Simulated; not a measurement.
**C2H7LiN (charge +1): density, localisation and related maps**

```csv
atom,x (Å),y (Å),z (Å)
Li,0.0030,2.0798,-0.9994
C,1.0669,-0.4806,-0.4278
N,0.1617,0.5256,0.1600
C,-1.1634,-0.0593,0.4419
H,2.0666,-0.0617,-0.5530
H,0.6893,-0.7894,-1.4049
H,1.1416,-1.3733,0.1995
H,0.5617,0.7919,1.0567
H,-1.6449,-0.3485,-0.4946
H,-1.7960,0.6680,0.9532
H,-1.0865,-0.9524,1.0684
```

Geometry: PBE0-D4/def2-TZVP.

Level of theory: RKS PBE0-D4/def2-TZVPPD.

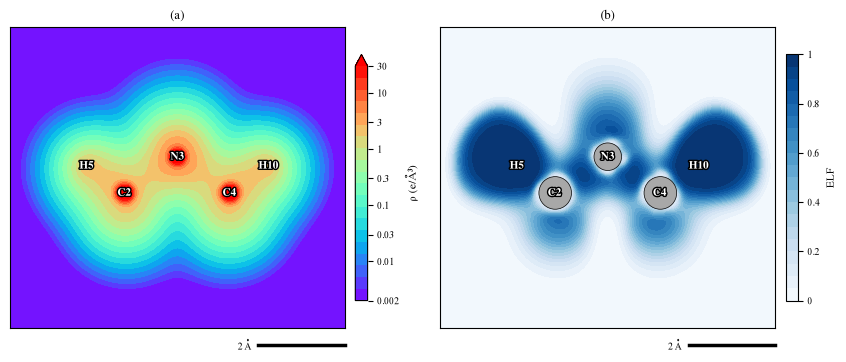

Figure 1. (a) electron density; (b) ELF on the plane of atoms C2, N3 and C4. Grey discs cover the atomic cores in the ELF map.

**What do the fields say about this system?**

The plane passes through C, N and H nuclei.
C–N (1.48 Å): the density is about 1.8 e/Å³ at the midpoint; the ELF peaks at about 0.95 between the atoms; a shared electron pair.
C–H (1.09 Å): ρ at the midpoint is about 2 e/Å³; the ELF climbs to about 1 towards the hydrogen, as it does in any bond to H: a covalent bond by its length.

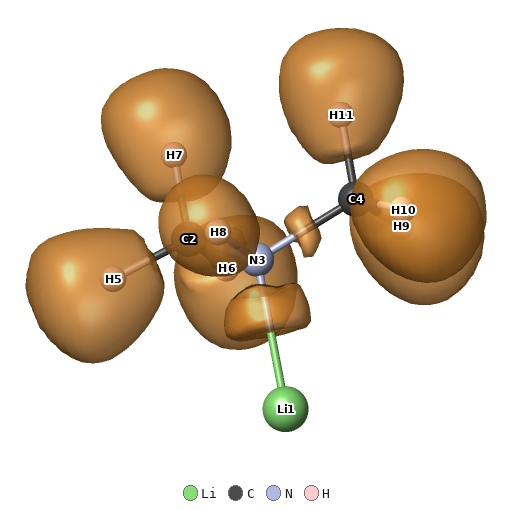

Figure 2. Isosurface of the ELF at 0.85 (orange), seen at a tilt. Only the valence region is drawn (cores and ρ < 0.01 e/Å³ removed).

**What do the ELF domains correspond to?**

The ELF exceeds this value in two regions between bonded C–N atoms (shared pairs), seven regions around hydrogen nuclei and one lobe of the valence shell of N pointing towards Li.


 Li–N (1.95 Å): the ELF peaks at about 0.95 in the valence shell of N, 0.8 Å from its nucleus, and is about 0.90 at the midpoint.

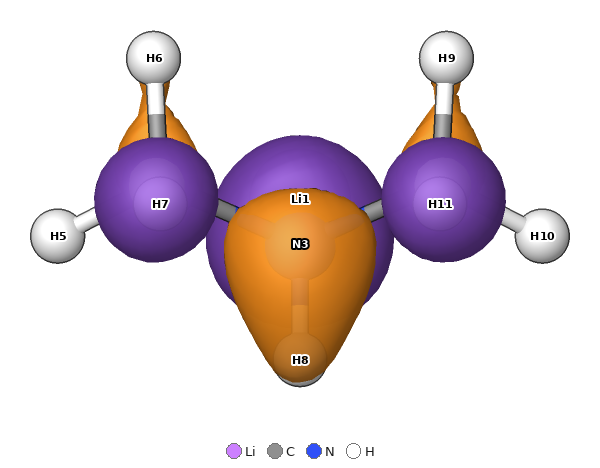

Figure 3. The HOMO at ±0.2 Å⁻³ᐟ² (orange and purple are the two phases), seen from one side.

**Where does this orbital lie, and at what energy?**

By Hirshfeld shares it lies mainly on N3 (about 50 %), C2 (about 10 %), C4 (about 10 %), H7 (about 10 %) and H11 (about 10 %). Its energy is −12.82 eV.

Run time: the PBE0-D4/def2-TZVPPD run behind this (11 atoms in its input) needed 2.2 s of wall time on 4 threads of Arm Neoverse V1. The command was `dft run in.yaml --threads 4 --pin off --events-out ev --progress --plain --max-ram 9574MiB`. The host was shared, and the program was a development build.
